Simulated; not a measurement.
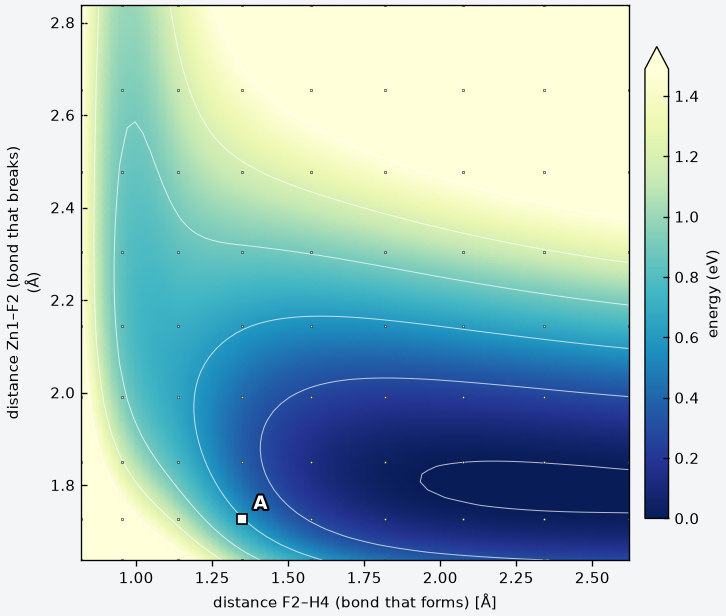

The reacting system ClFH₃NZn (fragments ClFH₃NZn where the first distance is long, ClH₂NZn + FH where the second is long). 
- Coordinates scanned: (1) distance F2–H4 (bond that forms); (2) distance Zn1–F2 (bond that breaks).
- Relaxed at each point: all other coordinates.
- Grid: 9 × 9 points.
- Points are written as (first, second).
- Energies are in eV, from the lowest grid point.
- The reference is spin-restricted, so regions where a bond is pulled apart into radicals lie too high.
- All numbers below come from an electronic-structure code, RKS PBE0-D4/def2-SVP.

The picture shows a smooth colour map with a few white contour lines, dots at the grid points, one colour for all values above the top of the scale, the point A. Between grid points the surface is interpolated.

> Which way does the force act at A, and how strong is it?

A, at (1.347 Å, 1.727 Å), is not a stationary point. The computed force is 2 eV for each Å towards larger values of the first coordinate and 3.2 eV for each Å towards larger values of the second coordinate.

Cost: the run behind this (7 atoms in its input) took 21 min (wall time) on one thread of Arm Neoverse V1. The command was `dft run input.yaml --threads 1 --pin off --max-ram 2560MiB --backend cpu --events-out ev --progress --plain --runs-dir out`. The host was shared, and the program was a development build.
